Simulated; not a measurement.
Input

```
crystal:
  periodic: [false, false, false]
  atoms:
    - {symbol: Al, position_ang: [1.090312, -0.827255, 1.486958]}
    - {symbol: H, position_ang: [-1.473068, 0.654297, 0.481587]}
    - {symbol: H, position_ang: [2.592648, -1.189847, 1.866359]}
    - {symbol: H, position_ang: [-0.090619, -1.725295, 2.065894]}
    - {symbol: C, position_ang: [0.684752, 0.739604, 0.381284]}
    - {symbol: C, position_ang: [-0.691340, 0.733382, -0.282253]}
    - {symbol: C, position_ang: [-0.847545, -0.409241, -1.271423]}
    - {symbol: H, position_ang: [1.470765, 0.858458, -0.376013]}
    - {symbol: H, position_ang: [0.792999, 1.619771, 1.032834]}
    - {symbol: H, position_ang: [-0.872655, 1.682510, -0.800410]}
    - {symbol: H, position_ang: [-0.747897, -1.380831, -0.772511]}
    - {symbol: H, position_ang: [-1.824825, -0.397002, -1.759439]}
    - {symbol: H, position_ang: [-0.083528, -0.358650, -2.052869]}
basis:
  gaussian: {orbitals: def2-TZVPP}
hamiltonian: {xc: pbe0, dispersion: d4}
output: {orbitals: {seedname: orbitals}}
```

Command:

```sh
dft run in.yaml --threads 4 --pin off --events-out ev --progress --plain --max-ram 9574MiB
```

The product side of a reaction path; geometry: PBE0-D4/def2-TZVP.

Theory: RKS PBE0-D4/def2-TZVPP.

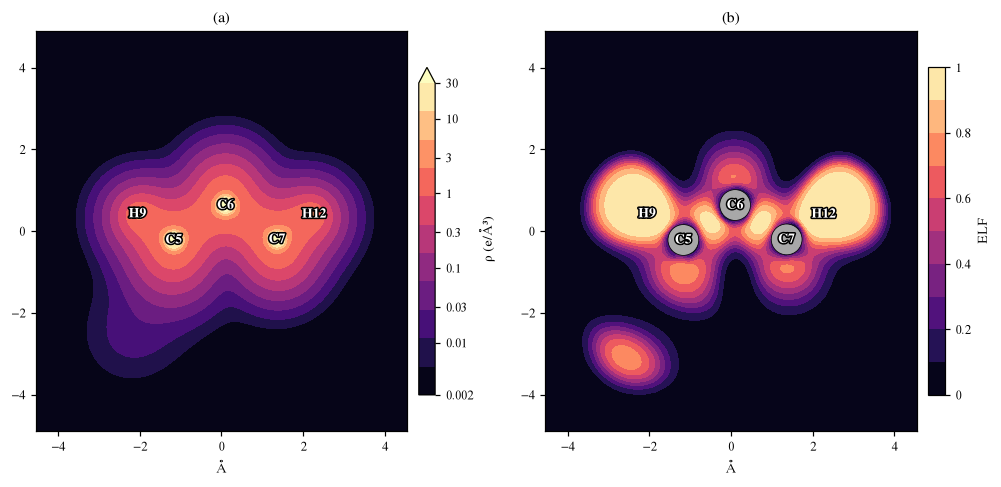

C3H9Al. (a) total electron density; (b) ELF on the plane of atoms C6, C5 and H9. Grey discs cover the atomic cores in the ELF map.

> Read the bonding off the picture.

The section cuts through C and H sites. C–C (1.52 Å): ρ at the midpoint is about 1.7 e/Å³; the ELF peaks at about 0.95 between the atoms (localised, covalent bonding). C–H (1.09 Å): ρ at the midpoint is about 2 e/Å³; the ELF climbs to about 1 towards the hydrogen, as it does in any bond to H (a covalent bond by its length).

Run time: the PBE0-D4/def2-TZVPP run behind this (13 atoms in its input) took 2.9 s on 4 threads of Arm Neoverse V1. The host was shared with other jobs. The program was a development build.
